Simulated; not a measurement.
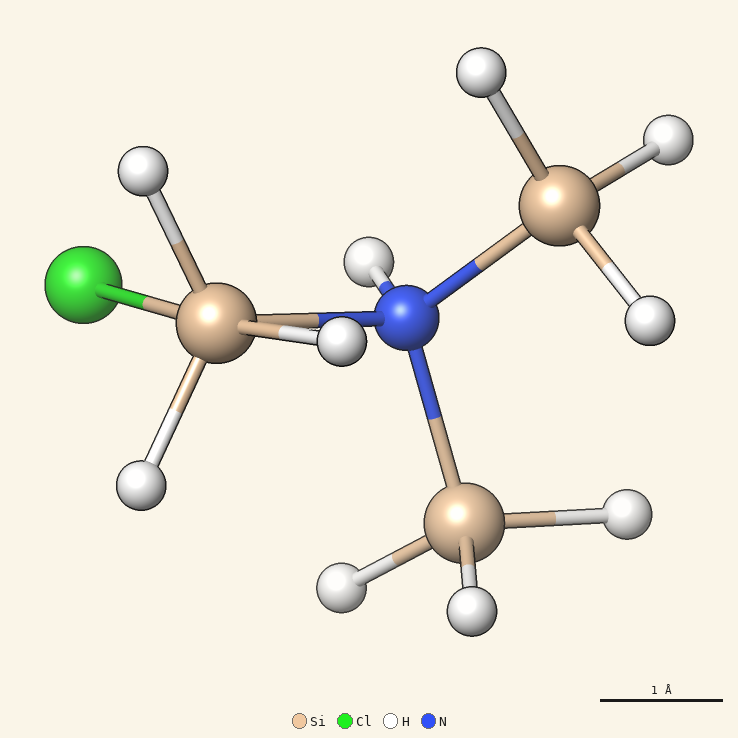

The picture shows the input geometry.

The calculation was set up as follows.

```yaml
crystal:
  periodic: [false, false, false]
  atoms:
    - {symbol: Si, position_ang: [0.186431, -1.286617, -1.010695]}
    - {symbol: Cl, position_ang: [1.341383, -0.128304, -2.625958]}
    - {symbol: H, position_ang: [0.190802, 1.115162, -0.980942]}
    - {symbol: N, position_ang: [0.013458, 0.460441, -0.213166]}
    - {symbol: Si, position_ang: [1.316169, 0.676895, 1.019707]}
    - {symbol: Si, position_ang: [-1.662135, 0.562390, 0.455780]}
    - {symbol: H, position_ang: [-0.671444, -1.736305, 0.199707]}
    - {symbol: H, position_ang: [-0.765516, -1.743955, -2.050111]}
    - {symbol: H, position_ang: [1.419444, -2.020469, -0.634685]}
    - {symbol: H, position_ang: [1.252308, -0.514196, 1.890986]}
    - {symbol: H, position_ang: [0.984590, 1.903945, 1.784288]}
    - {symbol: H, position_ang: [2.594888, 0.808878, 0.296954]}
    - {symbol: H, position_ang: [-2.588367, -0.146964, -0.447757]}
    - {symbol: H, position_ang: [-1.641594, 0.033724, 1.834807]}
    - {symbol: H, position_ang: [-1.970517, 2.015374, 0.481084]}
basis:
  gaussian: {orbitals: cc-pVDZ}
hamiltonian: {xc: {name: CAM-B3LYP}, dispersion: d4}
neb:
  images: 5
  climbing: false
  max_iterations: 60
  initial_path: idpp
  f_tol: 0.02
  final_atoms:
    - {symbol: Si, position_ang: [0.052802, -1.690002, -0.528381]}
    - {symbol: Cl, position_ang: [0.701458, 1.534191, -2.682513]}
    - {symbol: H, position_ang: [0.414160, 0.905128, -1.578156]}
    - {symbol: N, position_ang: [-0.025983, -0.057058, 0.100274]}
    - {symbol: Si, position_ang: [1.314807, 0.521059, 1.067657]}
    - {symbol: Si, position_ang: [-1.606546, 0.646625, 0.373507]}
    - {symbol: H, position_ang: [-0.735060, -2.624830, 0.317216]}
    - {symbol: H, position_ang: [-0.476282, -1.723560, -1.912712]}
    - {symbol: H, position_ang: [1.481894, -2.094821, -0.509093]}
    - {symbol: H, position_ang: [1.594075, -0.404382, 2.197127]}
    - {symbol: H, position_ang: [0.922089, 1.849017, 1.605478]}
    - {symbol: H, position_ang: [2.529428, 0.641229, 0.226063]}
    - {symbol: H, position_ang: [-2.573465, -0.124357, -0.449576]}
    - {symbol: H, position_ang: [-1.992228, 0.549398, 1.805946]}
    - {symbol: H, position_ang: [-1.601250, 2.072363, -0.032838]}
```

Command:

```sh
dft run in.yaml --threads 4 --pin off --events-out ev --progress --plain --max-ram 46080MiB --backend cpu
```

Result (its end):

```
mean field -37808.79295084 eV, -1389.4475132230 hartree, gradient 2.5e-6 eV, S^2 0.000000; 0 other end points of the search recorded, 0 dependent functions left out
the calculation of the forces begins
reference -37808.79310689 eV, -1389.4475189579 hartree; 38, 38 occupied and 98, 98 virtual orbitals, 1509 factors
these checks for a lower state are left out or cut short: stability, starts, cluster_reference, orbital_swaps, neighbouring_geometries, increment
1509 factors; integrals over basis functions are off by at most 4.9e-4 eV
531 factors; integrals over basis functions are off by at most 7.6e-7 eV
mean field -37808.82046419 eV, -1389.4485243200 hartree, gradient 8.6e-7 eV, S^2 0.000000; 0 other end points of the search recorded, 0 dependent functions left out
the calculation of the forces begins
reference -37808.82061964 eV, -1389.4485300327 hartree; 38, 38 occupied and 98, 98 virtual orbitals, 1509 factors
these checks for a lower state are left out or cut short: stability, starts, cluster_reference, orbital_swaps, neighbouring_geometries, increment
1509 factors; integrals over basis functions are off by at most 4.3e-4 eV
531 factors; integrals over basis functions are off by at most 7.7e-7 eV
mean field -37808.77594001 eV, -1389.4468880868 hartree, gradient 9.2e-7 eV, S^2 0.000000; 0 other end points of the search recorded, 0 dependent functions left out
the calculation of the forces begins
reference -37808.77609555 eV, -1389.4468938026 hartree; 38, 38 occupied and 98, 98 virtual orbitals, 1509 factors
these checks for a lower state are left out or cut short: stability, starts, cluster_reference, orbital_swaps, neighbouring_geometries, increment
1509 factors; integrals over basis functions are off by at most 4.5e-4 eV
531 factors; integrals over basis functions are off by at most 8.1e-7 eV
mean field -37808.79440474 eV, -1389.4475666528 hartree, gradient 2.7e-6 eV, S^2 0.000000; 0 other end points of the search recorded, 0 dependent functions left out
the calculation of the forces begins
reference -37808.79456087 eV, -1389.4475723907 hartree; 38, 38 occupied and 98, 98 virtual orbitals, 1509 factors
NEB iter  18: max|band force component| = 6.166e-3 eV/Å  barrier→ = 0.0000 eV  barrier← = 0.5725 eV  highest movable image's point: of a kind that is not told: the force calls were inconclusive, a negative curvature could not be distinguished from the path's own, the only one lies far off the path, or fixed occupations may fill a level only in part  Δτ_max = 0.0000 Å  (660 SCF iters)
Total energy: -37809.21668934 eV, -1389.4630853256 hartree
Atom 0 at     0.186431    -1.286617    -1.010695 Å, force    -0.051233    -0.628562    -0.055048 eV/Å
Atom 1 at     1.341383    -0.128304    -2.625958 Å, force     0.199386     0.216908    -0.280968 eV/Å
Atom 2 at     0.190802     1.115162    -0.980942 Å, force     0.029799     0.183366    -0.189141 eV/Å
Atom 3 at     0.013458     0.460441    -0.213166 Å, force     0.001877     0.032767    -0.143794 eV/Å
Atom 4 at     1.316169     0.676895     1.019707 Å, force     0.456224     0.144457     0.380665 eV/Å
Atom 5 at    -1.662135     0.562390     0.455780 Å, force    -0.572847     0.171682     0.192913 eV/Å
Atom 6 at    -0.671444    -1.736305     0.199707 Å, force    -0.035895    -0.079358     0.076957 eV/Å
Atom 7 at    -0.765516    -1.743955    -2.050111 Å, force    -0.086935    -0.038332    -0.095555 eV/Å
Atom 8 at     1.419444    -2.020469    -0.634685 Å, force     0.094640    -0.063687     0.019940 eV/Å
Atom 9 at     1.252308    -0.514196     1.890986 Å, force    -0.000807    -0.086577     0.069416 eV/Å
Atom 10 at     0.984590     1.903945     1.784288 Å, force    -0.029875     0.101419     0.063103 eV/Å
Atom 11 at     2.594888     0.808878     0.296954 Å, force     0.094934     0.006528    -0.065807 eV/Å
Atom 12 at    -2.588367    -0.146964    -0.447757 Å, force    -0.068271    -0.047233    -0.067378 eV/Å
Atom 13 at    -1.641594     0.033724     1.834807 Å, force    -0.000712    -0.039638     0.093216 eV/Å
Atom 14 at    -1.970517     2.015374     0.481084 Å, force    -0.030282     0.126260     0.001481 eV/Å
Dipole moment:    -0.385069     0.508704     0.951107 e Å
```

The run converged.

Run time: the calculation behind this (15 atoms in its input) needed 8.6 min on 4 threads of AMD EPYC 7R13. The host was shared with other jobs. The program was a development build.
